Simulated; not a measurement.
## Electronic structure of AlH$_{6}$NOSi in real space

```xyz
10

Al   -0.1091    0.9110    1.1275
Si    0.7683   -1.0791   -1.1551
N    -0.3885   -0.1398   -0.2853
H     1.3313    1.0658    1.7308
O    -1.3747    1.7665    1.8564
H     0.4493   -2.5346   -1.1293
H     0.8601   -0.6783   -2.5876
H     2.0885   -0.8632   -0.5085
H    -1.3339   -0.2093   -0.6392
H    -2.2911    1.7610    1.5902
```

The product side of a reaction path; geometry: PBE0-D4/def2-TZVP.

The calculation used an electronic-structure code, RKS PBE0-D4/def2-TZVPP.

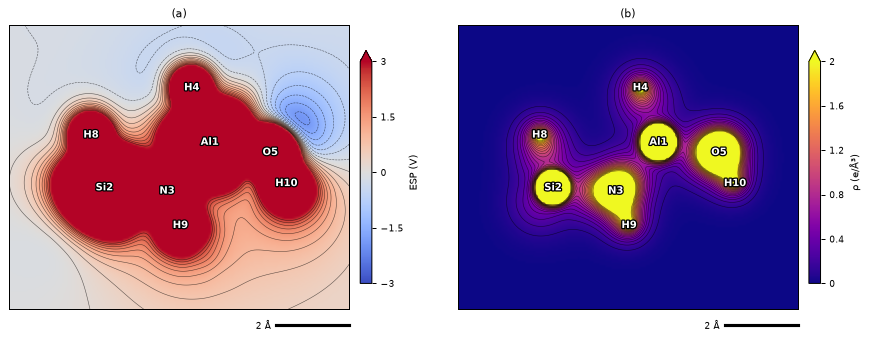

Figure 1. (a) electrostatic potential; (b) electron density on the plane of atoms Al1, O5 and H10.

Interpret the plot.

Atoms in the plane: Al, Si, N, H and O.
Al–O (1.69 Å): ρ is about 0.91 e/Å³ halfway.
Si–N (1.73 Å): ρ is about 1.1 e/Å³ halfway.
Al–N (1.78 Å): ρ is about 0.84 e/Å³ halfway.
O–H (0.95 Å): ρ at the midpoint is about 3.8 e/Å³.
N–H (1.01 Å): ρ at the midpoint is about 2.8 e/Å³.
In this plane, outside the dense part of the molecule, the potential is most negative (−1.9 V) near O5.

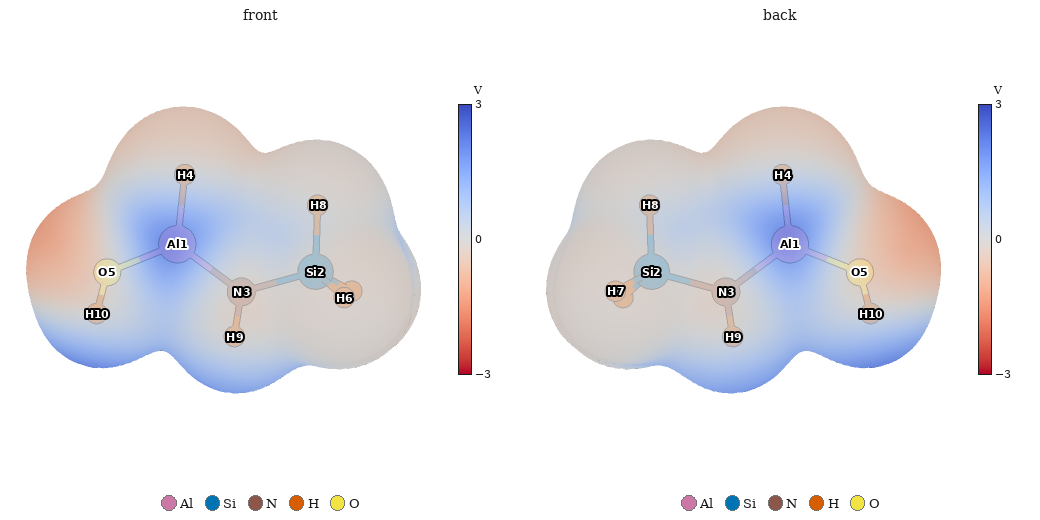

Figure 2. The molecular electrostatic potential painted on the density surface at 0.001 e/bohr³, seen from the front and from behind; the colour scale runs from red (negative) to blue (positive).

Describe the electrostatic potential map.

The most negative region (about −1.3 V) lies over O5, the most positive (about +2.0 V) over Al1 and H10. O5 is a likely acceptor of a hydrogen bond.

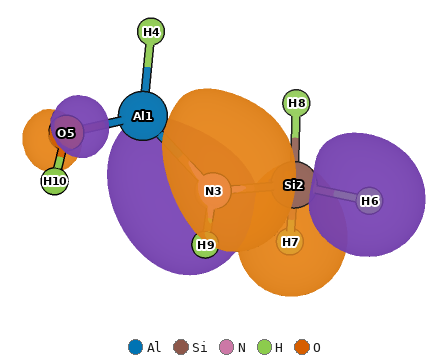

Figure 3. The HOMO at ±0.08 Å⁻³ᐟ² (orange and purple are the two phases), seen at a tilt.

Where does this orbital lie, and at what energy?

It lies mainly on N3 (about 50 %), Si2 (about 15 %), H6 (about 10 %) and H7 (about 10 %). Its energy is −7.69 eV.

A run of the PBE0-D4/def2-TZVPP calculation behind this (10 atoms in its input) took 2.5 s on 4 threads of Arm Neoverse V2. Command: `dft run in.yaml --threads 4 --pin off --events-out ev --progress --plain --max-ram 9574MiB`. The host was shared with other jobs. The program was a development build.
